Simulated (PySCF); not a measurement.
# C$_{3}$H$_{3}$BF$_{2}$O: what the fields show

```tsv
atom	x (Å)	y (Å)	z (Å)
O	-0.2357	-1.3933	0.2283
C	-1.1806	-0.6229	0.0280
C	-0.8903	0.7643	-0.1971
C	0.4419	0.9539	-0.1393
B	1.1704	-0.4734	0.1584
F	1.7506	-0.6078	1.3711
F	1.8963	-1.0006	-0.8520
H	-2.1963	-1.0206	0.0318
H	-1.6616	1.4932	-0.3796
H	0.9143	1.9119	-0.2720
```

Geometry: GFN2-xTB.

Theory: PBE0/pcSseg-1, SCF density, gas phase, non-relativistic in PySCF.

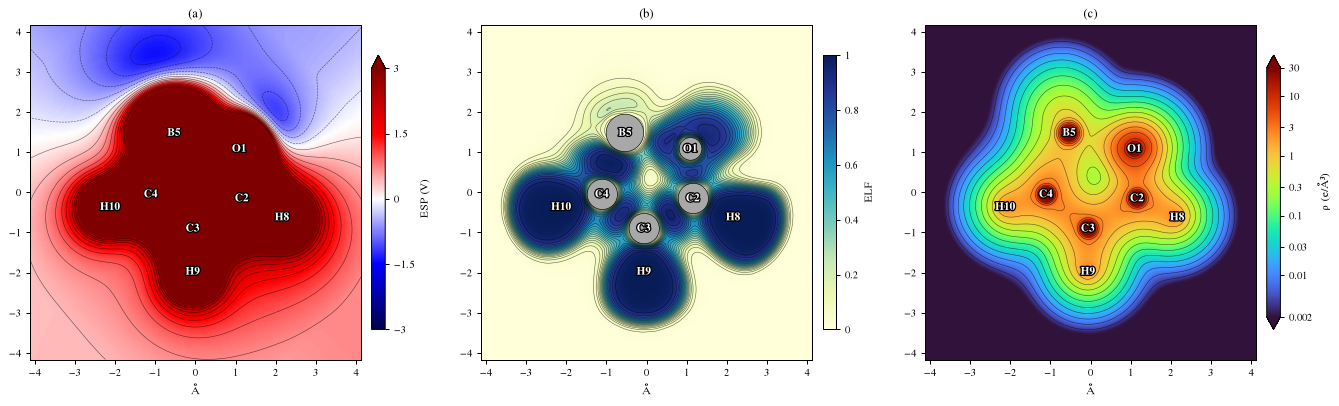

Figure 1. (a) electrostatic potential; (b) ELF; (c) electron density on the plane of atoms C3, C4 and B5. Grey discs cover the atomic cores in the ELF map.

Describe what can be read from this map.

The section cuts through O, C, B and H sites. C–O (1.24 Å): ρ at the midpoint is about 3.1 e/Å³; the ELF peaks at about 0.85 between the atoms; a polar covalent bond. C–C (1.35 Å): ρ at the midpoint is about 2.2 e/Å³; the ELF peaks at about 0.95 between the atoms (localised, covalent bonding). C–B (1.63 Å): ρ is about 1.3 e/Å³ halfway; the ELF peaks at about 1 between the atoms (localised, covalent bonding). B–O (1.68 Å): the density is about 0.98 e/Å³ at the midpoint; the ELF peaks at about 0.90 between the atoms: a polar covalent bond. C–H (1.08 Å): ρ is about 2.1 e/Å³ halfway; the ELF climbs to about 1 towards the hydrogen, as it does in any bond to H; an ordinary covalent bond to hydrogen. The ELF also peaks beside O1, away from the bonds: lone-pair regions. In this plane, outside the dense part of the molecule, the potential is most negative (−1.4 V) near F6, which lies off the plane.

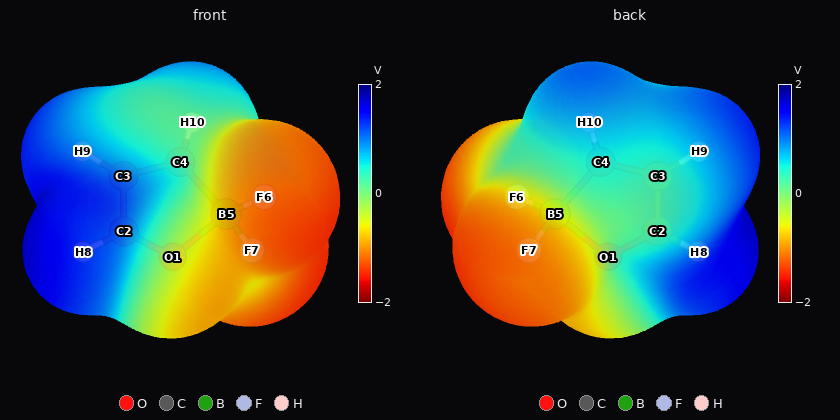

Figure 2. The molecular electrostatic potential painted on the density surface at 0.001 e/bohr³, seen from the front and from behind; the colour scale runs from red (negative) to blue (positive).

Which sites attract a positive test charge, and which a negative one?

A positive charge is drawn to the negative regions and a negative charge to the positive ones. The most negative region (about −1.5 V, or −35 kcal/mol for a unit charge) lies over F6 and F7, the most positive (about +1.7 V, or +39 kcal/mol for a unit charge) over C2 and H8.

How polar is the molecule by this calculation?

Its dipole moment is 5.37 D.

The PBE0/pcSseg-1 NMR shielding run behind this (10 atoms in its input) needed 46 s (wall time) on one thread of Intel Xeon at 2.5 GHz, with a peak memory of 0.62 GiB. The host was shared with other jobs, which can slow a run.
